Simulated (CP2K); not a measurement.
**NEXAFS of thieno[3,2-b]thiophene from linear-response TDDFT**

Aim: the absorption lines of gas-phase thieno[3,2-b]thiophene (C K edge), atom by atom, and how they depend on functional, basis and the core-level correction.

Calculated with CP2K 2026.2; linear-response TDDFT with core-valence separation, all-electron GAPW.

**1. Set-up**

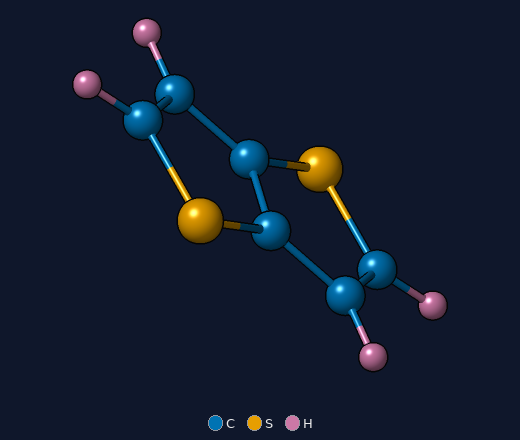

The cell as given, from a free direction (carbon blue, sulfur orange, hydrogen pink).

Bond lengths: C1–C2 1.376 Å, C2–S3 1.714 Å, S3–C4 1.745 Å, C4–C5 1.428 Å, C5–C6 1.376 Å, C6–S7 1.714 Å, C1–C8 1.428 Å, C4–C8 1.369 Å, S7–C8 1.745 Å, C1–H9 1.082 Å, C2–H10 1.082 Å, C5–H11 1.082 Å, C6–H12 1.082 Å. Angles: C1–C2–S3 114.0°, C1–C2–H10 127.1°, S3–C2–H10 118.9°, C2–C1–C8 110.7°, C2–C1–H9 124.4°, C8–C1–H9 124.9°, C2–S3–C4 90.2°, S3–C4–C5 135.0°, S3–C4–C8 112.0°, C5–C4–C8 113.0°, C4–C5–C6 110.7°, C4–C5–H11 124.9°, C6–C5–H11 124.4°, C5–C6–S7 114.0°.

**2. Relaxing the start structure**

The start structure is a rough guess, built from the bonding pattern.

run.inp reads:

```
&GLOBAL
  PROJECT mol
  RUN_TYPE GEO_OPT
  PRINT_LEVEL LOW
  PREFERRED_DIAG_LIBRARY SCALAPACK
&END GLOBAL
&MOTION
  &GEO_OPT
    OPTIMIZER BFGS
    MAX_ITER 60
    MAX_FORCE 6.0E-4
    MAX_DR 6.0E-3
    RMS_DR 3.0E-3
  &END GEO_OPT
&END MOTION
&FORCE_EVAL
  &DFT
    BASIS_SET_FILE_NAME BASIS_MOLOPT_UZH
    POTENTIAL_FILE_NAME POTENTIAL_UZH
    CHARGE 0
    &MGRID
      CUTOFF 320
      REL_CUTOFF 40
    &END MGRID
    &SCF
      EPS_SCF 1.0E-6
      MAX_SCF 60
    &END SCF
    &XC
      &XC_FUNCTIONAL PBE
      &END XC_FUNCTIONAL
    &END XC
  &END DFT
  &SUBSYS
    &CELL
      ABC 14 14 14
      PERIODIC XYZ
    &END CELL
    &TOPOLOGY
      &CENTER_COORDINATES
      &END CENTER_COORDINATES
    &END TOPOLOGY
    &COORD
      C     1.584000   -0.138600    0.862400
      C     2.255900    0.025000   -0.327200
      S     1.231000    0.229100   -1.685700
      C    -0.171700    0.095400   -0.655600
      C    -1.584000    0.138600   -0.862400
      C    -2.255900   -0.025000    0.327200
      S    -1.231000   -0.229100    1.685700
      C     0.171700   -0.095400    0.655600
      H     2.065100   -0.280400    1.821500
      H     3.327500    0.035800   -0.474700
      H    -2.065100    0.280400   -1.821500
      H    -3.327500   -0.035800    0.474700
    &END COORD
    &KIND C
      BASIS_SET TZV2P-MOLOPT-PBE-GTH-q4
      POTENTIAL GTH-PBE-q4
    &END KIND
    &KIND S
      BASIS_SET TZV2P-MOLOPT-PBE-GTH-q6
      POTENTIAL GTH-PBE-q6
    &END KIND
    &KIND H
      BASIS_SET TZV2P-MOLOPT-PBE-GTH-q1
      POTENTIAL GTH-PBE-q1
    &END KIND
  &END SUBSYS
&END FORCE_EVAL
```

The run is started by

```sh
$ OMP_NUM_THREADS=2 cp2k.psmp -i run.inp -o run.out
```

Numbers of over 12 decimals in the logs are rounded to 6 here.

What it wrote:

```text
 [... set-up and first SCF ...]
    15 DIIS/Diag.  0.83E-06    1.8     0.00000086       -56.8904419587 -6.66E-12
  *** SCF run converged in    15 steps ***
  Electronic density on regular grids:        -40.0000000000        0.0000000000
  Core density on regular grids:               39.9999999965       -0.0000000035
  Total charge density on r-space grids:       -0.0000000035
  Total charge density g-space grids:          -0.0000000035
  Overlap energy of the core charge distribution:               2.93816e-06
[...]
Total charge density on r-space grids:       -0.0000000035
  Total charge density g-space grids:          -0.0000000035
  Overlap energy of the core charge distribution:               2.54952e-06
  Self energy of the core charge distribution:               -133.961383
  Core Hamiltonian energy:                                     37.666397
  Hartree energy:                                              55.738421
  Exchange-correlation energy:                                -16.335915
  Total energy:                                               -56.892478
 ENERGY| Total FORCE_EVAL ( QS ) energy [hartree]            -56.892478
```

Run time: 2.3 min. Hardware: 2 threads of Arm Neoverse V1, shared host; peak memory 1.5 GiB.

The optimisation converged. Bond lengths (Å): C1–C2 1.376, C1–C8 1.423, C2–S3 1.734, S3–C4 1.731, C4–C5 1.423, C4–C8 1.405, C5–C6 1.376, C6–S7 1.734, S7–C8 1.731, C–H 1.086.

**3. C K edge, PBEh(45%), aug-cc-pVDZ**

One atom of each bonding pattern is excited: C1 (bonded to 2 C and H), counted 2 times, C2 (bonded to C, S and H), counted 2 times and C4 (bonded to 2 C and S), counted 2 times.

run.inp reads:

```
&GLOBAL
  PROJECT mol
  RUN_TYPE ENERGY
  PRINT_LEVEL LOW
  PREFERRED_DIAG_LIBRARY SCALAPACK
&END GLOBAL
&FORCE_EVAL
  &DFT
    BASIS_SET_FILE_NAME EMSL_BASIS_SETS
    POTENTIAL_FILE_NAME POTENTIAL
    AUTO_BASIS RI_XAS MEDIUM
    CHARGE 0
    &MGRID
      CUTOFF 300
      REL_CUTOFF 50
      NGRIDS 5
    &END MGRID
    &QS
      METHOD GAPW
    &END QS
    &POISSON
      PERIODIC NONE
      PSOLVER WAVELET
    &END POISSON
    &SCF
      SCF_GUESS ATOMIC
      EPS_SCF 1.0E-07
      MAX_SCF 60
    &END SCF
    &XC
      &XC_FUNCTIONAL
        &HYB_GGA_XC_PBEH
          _BETA 0.45
        &END HYB_GGA_XC_PBEH
      &END XC_FUNCTIONAL
      &HF
        FRACTION 0.45
        &MEMORY
          MAX_MEMORY 3600
        &END MEMORY
      &END HF
    &END XC
    &XAS_TDP
      &DONOR_STATES
        DEFINE_EXCITED BY_INDEX
        ATOM_LIST 1 2 4
        STATE_TYPES 1s 1s 1s
        N_SEARCH 16
        LOCALIZE
      &END DONOR_STATES
      TAMM_DANCOFF T
      N_EXCITED 30
      GRID C 150 200
      &KERNEL
        RI_REGION 3
        &XC_FUNCTIONAL
          &HYB_GGA_XC_PBEH
            _BETA 0.45
          &END HYB_GGA_XC_PBEH
        &END XC_FUNCTIONAL
        &EXACT_EXCHANGE
          FRACTION 0.45
        &END EXACT_EXCHANGE
      &END KERNEL
    &END XAS_TDP
    &LOCALIZE
    &END LOCALIZE
  &END DFT
  &SUBSYS
    &CELL
      ABC 15 15 15
      PERIODIC NONE
    &END CELL
    &TOPOLOGY
      &CENTER_COORDINATES
      &END CENTER_COORDINATES
    &END TOPOLOGY
    &COORD
      C     1.594872   -0.140956    0.872635
      C     2.267949    0.021757   -0.316043
      S     1.214134    0.227397   -1.677156
      C    -0.187056    0.097511   -0.669914
      C    -1.594872    0.140956   -0.872635
      C    -2.267949   -0.021757    0.316043
      S    -1.214134   -0.227397    1.677156
      C     0.187056   -0.097511    0.669914
      H     2.090591   -0.282143    1.829935
      H     3.342763    0.034562   -0.472049
      H    -2.090591    0.282143   -1.829935
      H    -3.342763   -0.034562    0.472049
    &END COORD
    &KIND C
      BASIS_SET aug-cc-pVDZ
      POTENTIAL ALL
    &END KIND
    &KIND S
      BASIS_SET aug-cc-pVDZ
      POTENTIAL ALL
    &END KIND
    &KIND H
      BASIS_SET aug-cc-pVDZ
      POTENTIAL ALL
    &END KIND
  &END SUBSYS
&END FORCE_EVAL
```

What it wrote:

```text
[banner, memory and clock lines left out]
 [... set-up lines ...]
 [... banner ...]
 TOTAL NUMBERS AND MAXIMUM NUMBERS
  Total number of            - Atomic kinds:                                   3
                             - Atoms:                                         12
                             - Shell sets:                                    84
                             - Shells:                                        96
                             - Primitive Cartesian functions:                178
                             - Cartesian basis functions:                    244
                             - Spherical basis functions:                    228
  Maximum angular momentum of the orbital basis functions:                     2
 SCF PARAMETERS         Density guess:                                    ATOMIC
                        max_scf:                                              60
                        max_scf_history:                                       0
                        max_diis:                                              4
                        eps_scf:                                        1.00E-07
                        eps_scf_history:                                0.00E+00
                        eps_diis:                                       1.00E-01
                        eps_eigval:                                     1.00E-05
                        level_shift [a.u.]:                             0.000000
                        Mixing method:                           DIRECT_P_MIXING
                        No outer SCF
 Extrapolation method: initial_guess
 Number of electrons:                                                         72
 Number of occupied orbitals:                                                 36
 Number of molecular orbitals:                                                36
 Number of orbital functions:                                                228
 Number of independent orbital functions:                                    228
 SCF WAVEFUNCTION OPTIMIZATION
  Step     Update method      Time    Convergence         Total energy    Change
     1 P_Mix/Diag. 0.40E+00   33.5     1.04641855     -1029.7003205364 -1.03E+03
     2 P_Mix/Diag. 0.40E+00    5.2     0.61382129     -1028.3330504662  1.37E+00
     3 P_Mix/Diag. 0.40E+00    5.2     0.37732316     -1027.6866794434  6.46E-01
     4 P_Mix/Diag. 0.40E+00    5.2     0.23887511     -1027.3633330013  3.23E-01
     5 P_Mix/Diag. 0.40E+00    5.2     0.15165805     -1027.1931808881  1.70E-01
     6 P_Mix/Diag. 0.40E+00    5.2     0.09669885     -1027.0999407739  9.32E-02
     7 DIIS/Diag.  0.27E-02    5.2     0.07484106     -1027.0472954227  5.26E-02
     8 DIIS/Diag.  0.31E-03    5.1     0.00067187     -1026.9733137748  7.40E-02
     9 DIIS/Diag.  0.42E-03    5.2     0.00212089     -1026.9733127910  9.84E-07
    10 DIIS/Diag.  0.31E-03    5.2     0.00086861     -1026.9733147126 -1.92E-06
    11 DIIS/Diag.  0.37E-04    5.3     0.00011604     -1026.9733150736 -3.61E-07
    12 DIIS/Diag.  0.75E-05    5.2     0.00002836     -1026.9733150802 -6.59E-09
    13 DIIS/Diag.  0.73E-05    5.2     0.00000807     -1026.9733150804 -2.11E-10
    14 DIIS/Diag.  0.12E-05    5.1     0.00000227     -1026.9733150806 -1.21E-10
    15 DIIS/Diag.  0.43E-06    5.1     0.00000069     -1026.9733150806 -5.00E-12
    16 DIIS/Diag.  0.12E-06    5.1     0.00000010     -1026.9733150806 -2.27E-13
  *** SCF run converged in    16 steps ***
  Electronic density on regular grids:        -46.9874857745       25.0125142255
  Core density on regular grids:               72.0000000000       -0.0000000000
  Hard and soft densities (Lebedev):         -297.4421193797     -272.4296054330
  Total Rho_soft + Rho1_hard - Rho1_soft      -71.9999997211
  Total charge density (r-space):               0.0000002789
  Total Rho_soft + Rho0_soft (g-space):         0.0000005584
  Overlap energy of the core charge distribution:               1.01942e-05
  Self energy of the core charge distribution:               -524.205360
  Core Hamiltonian energy:                                   -498.924186
  Hartree energy:                                             165.002631
  Exchange-correlation energy:                                -13.300575
  Hartree-Fock Exchange energy:                               -37.162006
  GAPW| Exc from hard and soft atomic rho1:                   -34.515347
  GAPW| local Eh = 1 center integrals:                        -83.868482
  Total energy:                                             -1026.973315
  !===========================================================================!
  !                              XAS TDP                                      !
  !    Starting TDDFPT driven X-rays absorption spectroscopy calculations     !
  !===========================================================================!
  # Create and initialize the XAS_TDP environment
 LOCALIZE| The spread relative to a set of orbitals is computed
 LOCALIZE| Orbitals to be localized: Those with index between          1 and       16
 LOCALIZE| Spread defined by the Berry phase operator
 LOCALIZE| Optimal unitary transformation generated by Jacobi algorithm
  XAS_TDP| Reference calculation: Restricted Closed-Shell Kohn-Sham
  XAS_TDP| Tamm-Dancoff Approximation (TDA): On
  XAS_TDP| Transition Dipole Representation: VELOCITY
  XAS_TDP| EPS_PGF_XAS: 1.0E-05 (= EPS_PGF_ORB)
  XAS_TDP| EPS_FILTER: 1.0E-10
  XAS_TDP| Radial Grid(s) Info: Kind,  na,  nr
                                   C, 150, 200
  XAS_TDP| RI Region's Radius:  3.00 Ang
  XAS_TDP| XC Kernel Functional(s) used for the kernel:
 [... set-up lines ...]
  XAS_TDP| Exact Exchange Kernel: Yes
  EXACT_EXCHANGE| Scale: 0.450
  EXACT_EXCHANGE| Potential : Coulomb
  EXACT_EXCHANGE| EPS_SCREENING: 1.0E-08
  XAS_TDP| Overlap matrix occupation:  1.00
  # Localizing core orbitals for better identification
    Spread Functional     sum_in -w_i ln(|z_in|^2)    sum_in w_i(1-|z_in|^2)
                          sum_in w_i(1-|z_in|^2)/n
    Initial Spread (Berry) :               243.0668464248      189.0699739539
                                            11.8168733721
    Localization by iterative Jacobi rotation
    Localization  for spin   1 converged in   5046 iterations
    Spread Functional     sum_in -w_i ln(|z_in|^2)    sum_in w_i(1-|z_in|^2)
                          sum_in w_i(1-|z_in|^2)/n
    Total Spread (Berry) :                   2.2045050241        2.2014287532
                                             0.1375892971
  # Diagonalize localized MOs wrt the KS matrix in the subspace of each excited
    atom for better donor state identification.
  # Assign the relevant subset of the   16  lowest energy MOs to excited atoms
                    Associated    Associated        Distance to   MO spread (Ang^2)
  Spin  MO index    atom index     atom kind    MO center (Ang)   -w_i ln(|z_ij|^2)
     1         3             2             C          2.993E-05           2.756E-02
     1         5             4             C          2.030E-05           2.757E-02
     1         7             1             C          2.324E-05           2.757E-02
  # Integrating the xc kernel on the atomic grids ...
      Excited atom, natoms in RI_REGION:
                 1                    8
                 2                    7
                 4                    9
  # Computing the RI 3-center Coulomb integrals ...
  # Computing the RI 3-center Exchange integrals for batch    1(/   2) of 2 atoms of kind: C
  # Start of calculations for donor state of type 1s for atom   2 of kind C
    The following localized MO(s) have been associated with the donor state(s)
    based on the overlap with the components of a minimal STO basis:
                                             Spin   MO index     overlap(sum)
                                                1          3          0.98194
    The next best overlap for spin 1 is 0.00000 for MO with index    1
    Mulliken population analysis retricted to the associated MO(s) yields:
                                                  Spin  MO index     charge
                                                     1         3      0.981
    Calculations done:
    First singlet XAS excitation energy (eV):                281.866535
  # Start of calculations for donor state of type 1s for atom   4 of kind C
    The following localized MO(s) have been associated with the donor state(s)
    based on the overlap with the components of a minimal STO basis:
                                             Spin   MO index     overlap(sum)
                                                1          5          0.97612
    The next best overlap for spin 1 is 0.00000 for MO with index    1
    Mulliken population analysis retricted to the associated MO(s) yields:
                                                  Spin  MO index     charge
                                                     1         5      0.974
    Calculations done:
    First singlet XAS excitation energy (eV):                282.486454
  # Computing the RI 3-center Exchange integrals for batch    2(/   2) of 1 atoms of kind: C
  # Start of calculations for donor state of type 1s for atom   1 of kind C
    The following localized MO(s) have been associated with the donor state(s)
    based on the overlap with the components of a minimal STO basis:
                                             Spin   MO index     overlap(sum)
                                                1          7          0.97920
    The next best overlap for spin 1 is 0.00000 for MO with index    1
    Mulliken population analysis retricted to the associated MO(s) yields:
                                                  Spin  MO index     charge
                                                     1         7      0.978
    Calculations done:
    First singlet XAS excitation energy (eV):                281.843731
  !===========================================================================!
  !     End of TDDFPT driven X-rays absorption spectroscopy calculations      !
  !===========================================================================!
 ENERGY| Total FORCE_EVAL ( QS ) energy [hartree]          -1026.973315
```

Elapsed: 2.2 min, on 2 threads; peak memory 3.2 GiB.

228 basis functions. The leading line of an atom is its first one with 35 % of the strongest within 2.5 eV of its lowest line over the strength cut. The first lines with a strength over 0.0015, states within 0.01 eV together:

```
                              atom  energy (eV)  states  strength, one atom
 C1 (bonded to 2 C and H), 2 alike       281.84       1              0.0453
                                         284.21       1              0.0079
                                         284.54       1              0.0114
                                         285.14       1              0.0041
                                         285.80       1              0.0027
                                         286.00       1              0.0036
                                         286.24       1              0.0021
C2 (bonded to C, S and H), 2 alike       281.87       1              0.0501
                                         284.34       1              0.0336
                                         285.07       1              0.0133
                                         285.91       1              0.0032
                                         286.20       1              0.0029
                                         287.10       1              0.0019
                                         287.20       1              0.0026
 C4 (bonded to 2 C and S), 2 alike       282.49       1              0.0443
                                         284.28       1              0.0322
                                         284.60       1              0.0089
                                         285.76       1              0.0026
                                         285.78       1              0.0071
                                         286.36       1              0.0019
                                         286.53       1              0.0017
```

On this uncorrected scale the thresholds (GW2X ionisation energy less its shift, from the run below) lie at C1 286.5, C2 287.0 and C4 287.0 eV; lines above them are discretised continuum.

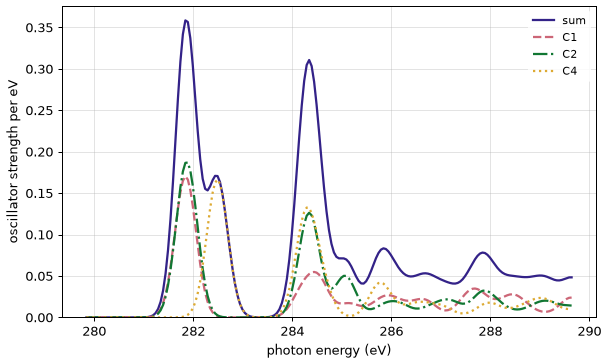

The C K spectrum of all atoms, Gaussian full width 0.5 eV.

[end of part 1 of 2]

[Banner, clock and machine lines of the logs are left out without a mark of their own.]

[Logs are printed without paths, hosts, clocks, repeated set-up lines and the standing remarks that a program may print on its own settings, such as how far it seeks lower states.]

[Hosts, paths, dates, database ids (printed as entryN), source tags and the programs' standing remarks are cut or masked in the printed files.]
